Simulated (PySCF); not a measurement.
NMR shielding calculation of C₃H₅NS

C₃H₅NS, SMILES N#CCCS, computed with GIAO PBE0/pcSseg-2 NMR shielding, non-relativistic, gas phase (PySCF 2.14.0).

The geometry comes from this level: PBE0-D3(BJ)/def2-SVP. Figures and captions count atoms from 1; the log counts them from 0 in places.

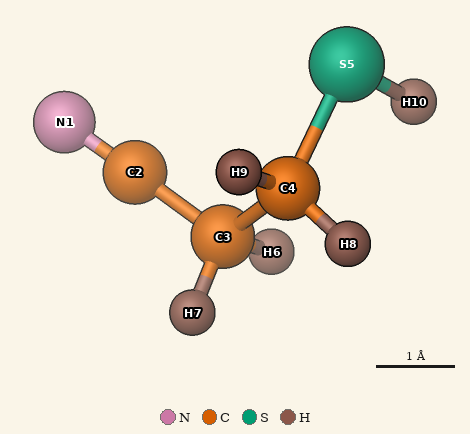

Fig. 1: The structure as given in the input (ball-and-stick view, seen at a tilt; atoms are numbered from 1 in the order of the input). Bond lengths as drawn: C–C 1.46 to 1.53 Å, C–H 1.10 Å, C–N 1.16 Å, C–S 1.81 Å and H–S 1.35 Å.

### The input
```
{"job": {"xc": "PBE0", "basis": "pcSseg-2", "kind": "nmr", "pop": false}, "charge": 0, "multiplicity": 1}
N      2.522089     1.102066     0.239903
C      1.627693     0.369460     0.270570
C      0.510700    -0.568497     0.288548
C     -0.646431    -0.155985    -0.620255
S     -1.410276     1.435374    -0.200237
H      0.162434    -0.673798     1.329176
H      0.889091    -1.558663    -0.018155
H     -1.405814    -0.950837    -0.631017
H     -0.291473    -0.034206    -1.654392
H     -1.949131     1.039741     0.973332
```

The first line tells a small driver script what to run in PySCF; the rest is the geometry in Å.

Hardware: 1 CPU thread, shared host.

Launched with:
```bash
OMP_NUM_THREADS=1 python <driver script> task.json out
```

### The program's output
```
coarse grid: 9048 points
cycle   1  E = -569.9302376090  dE =  4.534e-01  |g| = 4.334e-01  |ddm| = 2.252e+00
cycle   2  E = -569.7835169556  dE =  1.467e-01  |g| = 9.288e-01  |ddm| = 1.180e+00
cycle   3  E = -569.9771653443  dE = -1.936e-01  |g| = 9.595e-02  |ddm| = 7.342e-01
cycle   4  E = -569.9792888437  dE = -2.123e-03  |g| = 3.697e-02  |ddm| = 1.540e-01
cycle   5  E = -569.9795948450  dE = -3.060e-04  |g| = 6.108e-03  |ddm| = 4.017e-02
cycle   6  E = -569.9796014220  dE = -6.577e-06  |g| = 2.929e-03  |ddm| = 8.607e-03
final grid: 83224 points
cycle   7  E = -569.9884911018  dE = -5.228e-05  |g| = 9.731e-03  |ddm| = 3.873e-02
cycle   8  E = -569.9884703424  dE =  2.076e-05  |g| = 1.325e-02  |ddm| = 1.818e-02
cycle   9  E = -569.9885129782  dE = -4.264e-05  |g| = 1.857e-03  |ddm| = 1.159e-02
cycle  10  E = -569.9885136428  dE = -6.646e-07  |g| = 6.280e-04  |ddm| = 1.460e-03
cycle  11  E = -569.9885137220  dE = -7.920e-08  |g| = 1.296e-04  |ddm| = 4.019e-04
cycle  12  E = -569.9885137259  dE = -3.831e-09  |g| = 2.889e-05  |ddm| = 1.167e-04
cycle  13  E = -569.9885137261  dE = -2.038e-10  |g| = 6.339e-06  |ddm| = 4.426e-05
```

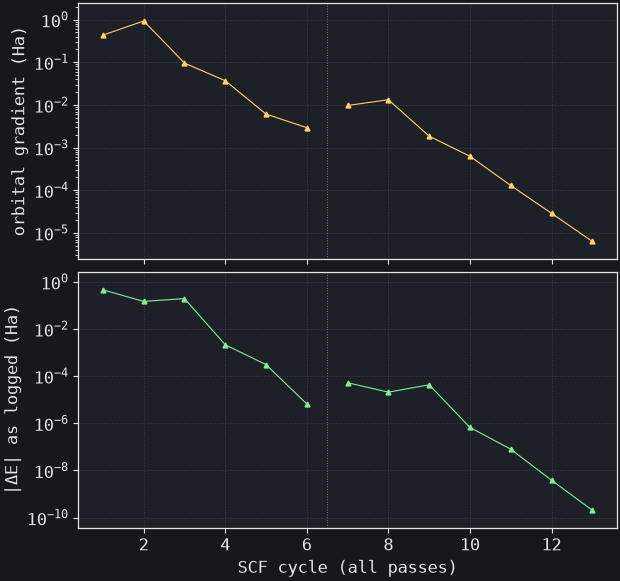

Fig. 2: Convergence of the self-consistent field: orbital gradient and size of the energy change against the SCF cycle. The dotted line marks the change from a coarse to the final integration grid. The first 6 cycles use a coarse grid, the final grid takes over at cycle 7, and the field converges after 13 cycles in all.

```
converged SCF energy = -569.9885137261

GIAO shielding tensors (ppm)
atom      isotropic    diamagn.    paramagn.     s11        s22        s33       span
  0 N      -42.861     334.494    -377.355   -223.268   -208.250    302.936    526.203
  1 C       58.595     263.374    -204.779    -59.871    -54.744    290.401    350.272
  2 C      158.288     242.960     -84.671    143.760    155.176    175.929     32.169
  3 C      155.752     242.334     -86.582    138.155    160.818    168.283     30.128
  4 S      566.795    1054.986    -488.191    413.759    491.347    795.280    381.520
  5 H       29.186      29.726      -0.540     25.263     28.140     34.155      8.892
  6 H       28.620      28.221       0.399     23.235     27.217     35.409     12.174
  7 H       28.396      29.313      -0.916     21.625     28.082     35.482     13.857
  8 H       28.997      29.489      -0.492     23.494     27.957     35.538     12.044
  9 H       29.708      30.512      -0.804     23.149     27.452     38.523     15.374
```

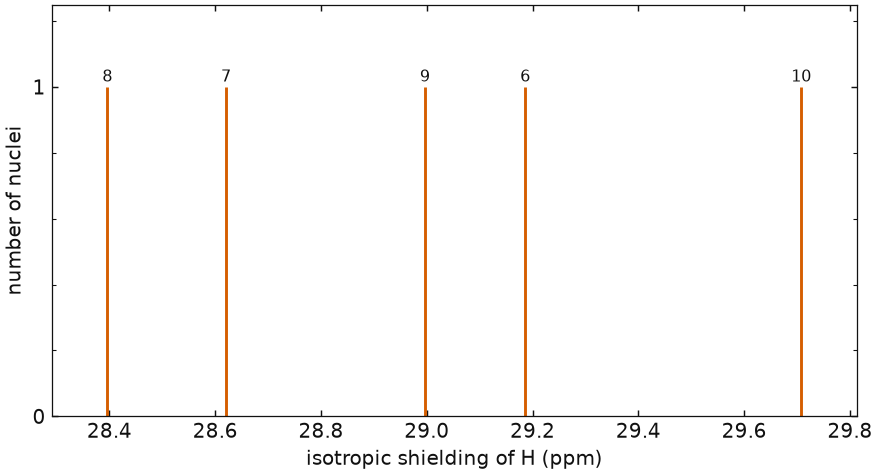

Fig. 3: Isotropic shieldings of the hydrogen nuclei in this fixed geometry, labelled by atom number; shielding grows to the right, so chemical shift grows to the left. The least shielded is H8 (28.4 ppm), the most shielded H10 (29.7 ppm).

### Summary

| quantity | value |
| --- | --- |
| outcome | converged |
| total energy | −569.988514 hartree |
| HOMO | −7.36 eV |
| LUMO | −0.43 eV |
| dipole moment | 4.74 D |
| isotropic shielding, N | −42.9 ppm |
| isotropic shielding, C | 58.6 to 158.3 ppm |
| isotropic shielding, S | 566.8 ppm |
| isotropic shielding, H | 28.4 to 29.7 ppm |
| wall time | 24 s |
| peak memory | 1.1 GiB |

Hardware: one thread of Arm Neoverse V2. The machine was shared with other jobs.
